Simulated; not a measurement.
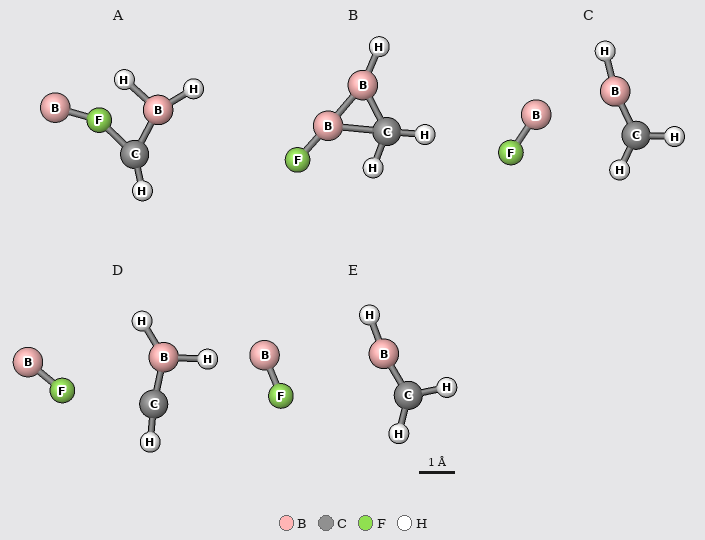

5 geometries from one relaxation of CH3B2F, in shuffled order. The picture is a ball-and-stick view, seen face on.



All numbers below come from an electronic-structure code, RKS PBE-D4/def2-SVP. Set-up: force threshold 0.03 eV/Å; at most 250 steps.

Put them in the order of the run, from the start to the converged end.

A, D, E, C, B. They are steps 0, 6, 16, 25, 41, at +283.0 kcal/mol, +97.5 kcal/mol, +63.4 kcal/mol, +49.3 kcal/mol relative to the last. Over 38 accepted moves (41 points after the start) the energy falls by 283.0 kcal/mol. The largest force component goes from 15 to 0.028 eV/Å. The line search rejected the trial steps at points 11, 19, 35 of the run, counted from 0. The F atom moves most after the best rigid fit: 1.55 Å. By element the largest moves are F 1.55 Å, H 1.32 Å, B 1.21 Å, C 0.82 Å. Some distances before and after: B–B 2.971 → 1.534 Å, C–H 2.533 → 1.108 Å, C–F 1.425 → 2.698 Å, B–F 1.725 → 2.850 Å. New bonds form: B–B (2.97 → 1.53 Å), C–H (2.53 → 1.11 Å). Bonds break: B–H (1.19 → 2.30 Å), C–F (1.42 → 2.70 Å). Among the angles between lasting bonds that change: C–B–H 104.1° → 129.4°, B–C–H 139.7° → 132.0°.

Time and hardware: the run behind this (7 atoms in its input) took 26 s of wall time on 2 threads of Intel Xeon 6975P-C. Launch command: `dft run in.yaml --threads 2 --pin off --events-out ev --progress --plain --max-ram 4352MiB`. The host was shared with other jobs. The program was a development build.
